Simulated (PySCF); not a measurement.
C3H12BN (B(NH3)Me3)

Input

```
{"job": {"kind": "uv", "xc": "wB97X-D", "basis": "def2-SVPD", "ip": false, "nstates": 10}, "charge": 0, "multiplicity": 1}
B     -0.001742     0.001483    -0.096774
N     -0.000242    -0.022212     1.573122
H     -0.954352     0.001296     1.936208
H      0.501074     0.785171     1.946436
H      0.451996    -0.867917     1.923326
C      1.566808     0.014407    -0.506678
H      1.665215     0.027041    -1.605060
H      2.120974    -0.878114    -0.159901
H      2.112361     0.904611    -0.140453
C     -0.792784     1.362151    -0.485695
H     -0.835217     1.467639    -1.582724
H     -0.305439     2.281018    -0.108585
H     -1.842481     1.378689    -0.136350
C     -0.779713    -1.355057    -0.524556
H     -1.826464    -1.395435    -0.169172
H     -0.279220    -2.278997    -0.178837
H     -0.829313    -1.426376    -1.624056
```

Launched as:

```sh
OMP_NUM_THREADS=1 python probes_run.py task.json out
```

Geometry: PBE0-D3(BJ)/def2-SVP.

Level of theory: PySCF, wB97X-D/def2-SVPD, SCF density, gas phase.

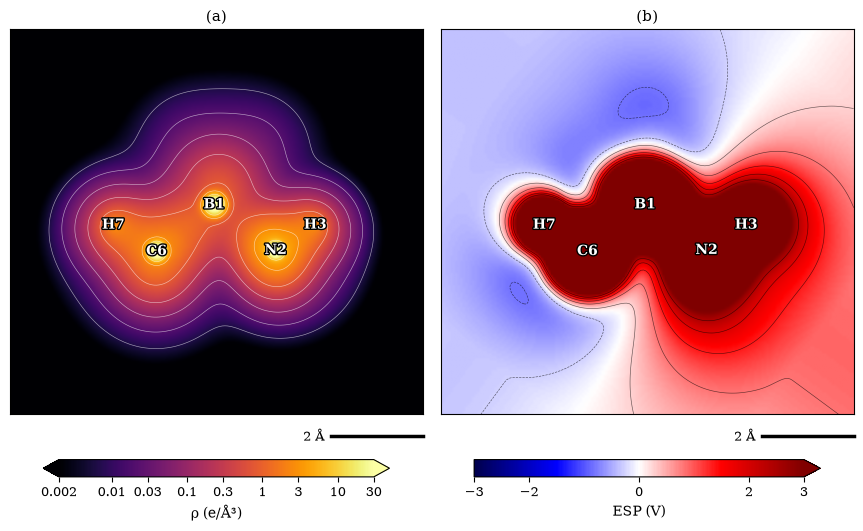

Figure 1. (a) total electron density; (b) molecular electrostatic potential on the plane of atoms B1, C6 and H7.

Q: Describe what can be read from this map.

A: Atoms in the plane: B, N, H and C. C–B (1.62 Å): ρ is about 1.3 e/Å³ halfway. B–N (1.67 Å): the density is about 1.1 e/Å³ at the midpoint. N–H (1.02 Å): ρ is about 2.8 e/Å³ halfway. C–H (1.10 Å): ρ is about 1.8 e/Å³ halfway. In this plane, outside the dense part of the molecule, the potential is most negative (−0.9 V) near C6 and C14, which lies off the plane.

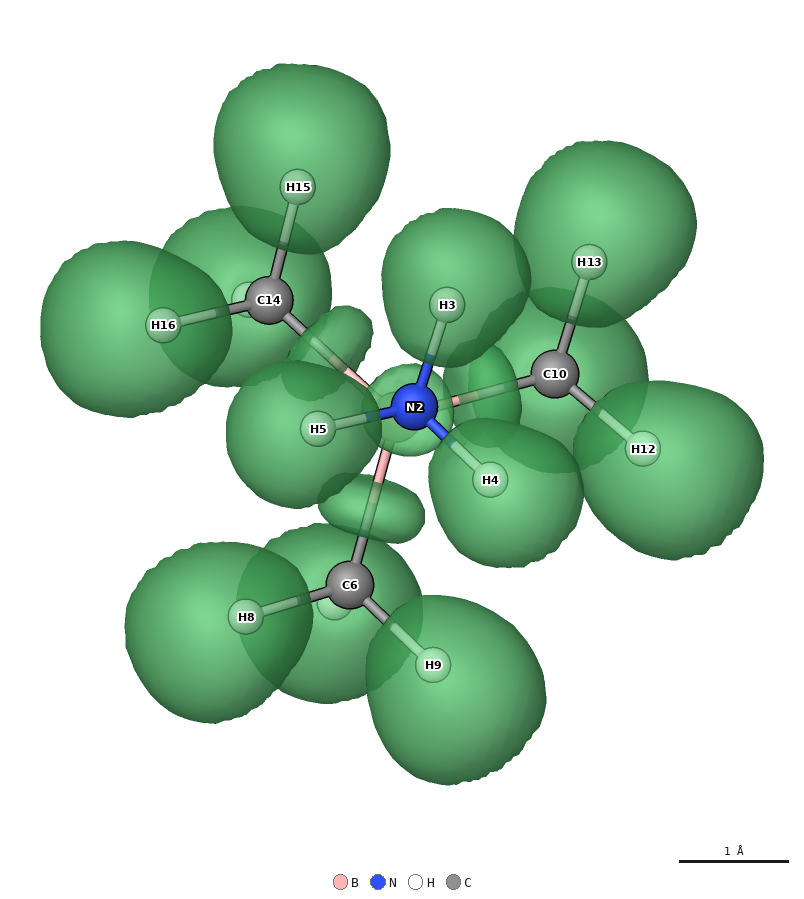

Figure 2. Isosurface of the ELF at 0.85 (green), seen at a tilt. Core shells and regions of very low density are left out.

Q: What do the ELF domains correspond to?

A: At this value the surface marks out three regions between bonded B–C atoms (shared pairs), one region between bonded B–N atoms (shared pairs) and twelve regions around hydrogen nuclei.


C–B (1.62 Å): the ELF peaks at about 1 between the atoms; localised, covalent bonding. B–N (1.67 Å): the ELF peaks at about 0.95 between the atoms: a polar covalent bond.

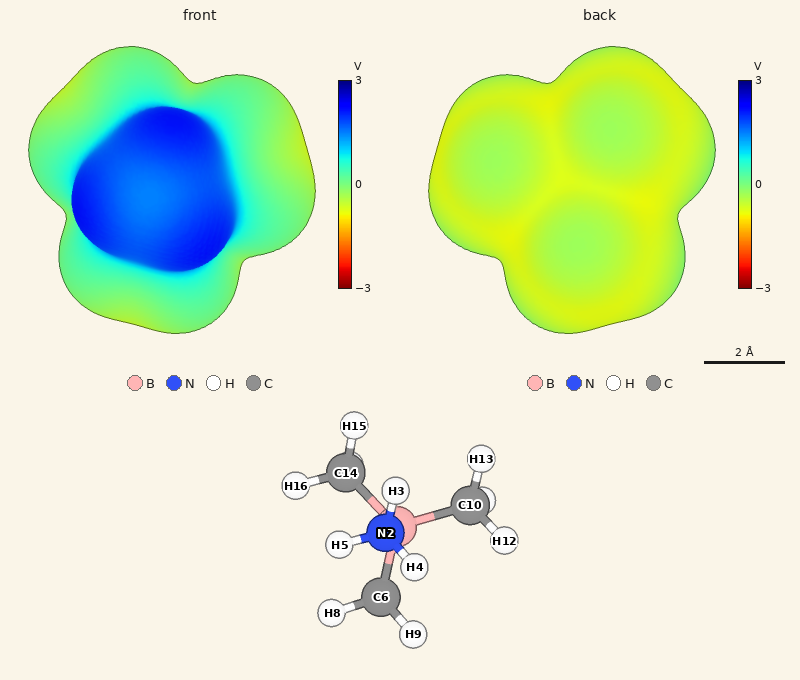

Figure 3. The electrostatic potential painted on the density surface at 0.001 e/bohr³, seen from the front and from behind; red is negative and blue positive. The bare structure is drawn below in the same view.

Q: Which sites attract a positive test charge, and which a negative one?

A: A positive charge is drawn to the negative regions and a negative charge to the positive ones. The most negative region (about −0.8 V) lies over C6, C10 and C14, the most positive (about +2.1 V) over H3, H4 and H5.

Run time: the TDDFT wB97X-D/def2-SVPD run behind this (17 atoms in its input) took 90 s of wall time on one thread of Intel Xeon at 2.5 GHz, with a peak memory of 0.92 GiB. The host was shared with other jobs, which can slow a run.
